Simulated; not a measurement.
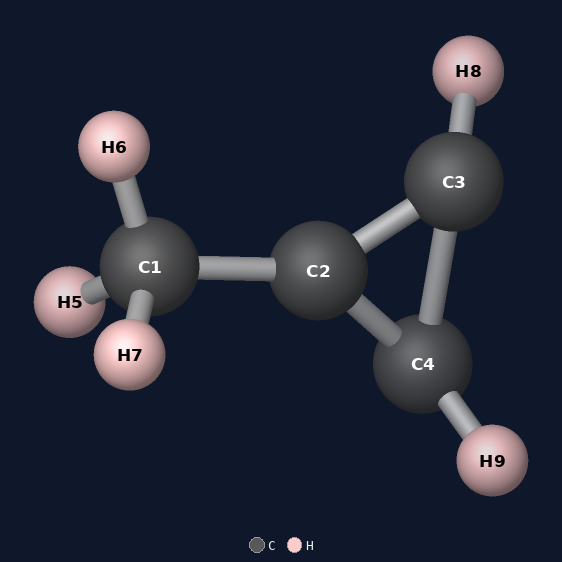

Atoms carry their numbers in the input. State: charge −1, singlet. The geometry was computed by an optimisation with PBE-D4/def2-SVPD. No frequency run is at hand to confirm it as a minimum.

Q: Describe the coordination of atom 1.

A: C1 has 4 neighbours (C2 at 1.49, H5 at 1.11, H6 at 1.11, H7 at 1.11 Å); the arrangement is tetrahedral.

Q: How are the neighbours of atom 3 arranged?

A: C3 has 3 neighbours (C2 at 1.36, C4 at 1.69, H8 at 1.11 Å); the arrangement is trigonal pyramidal.

Q: What is the geometry at C4?

A: C4 has 3 neighbours (C2 at 1.41, C3 at 1.69, H9 at 1.12 Å); the arrangement is trigonal pyramidal.

Q: What is the dihedral angle C1–C2–C4–C3?

A: 173° in size, that is anti.

A run of the calculation behind this (9 atoms in its input) took 29 s of wall time on 2 threads of AMD EPYC 7R32. The host was shared with other jobs. The program was a development build.
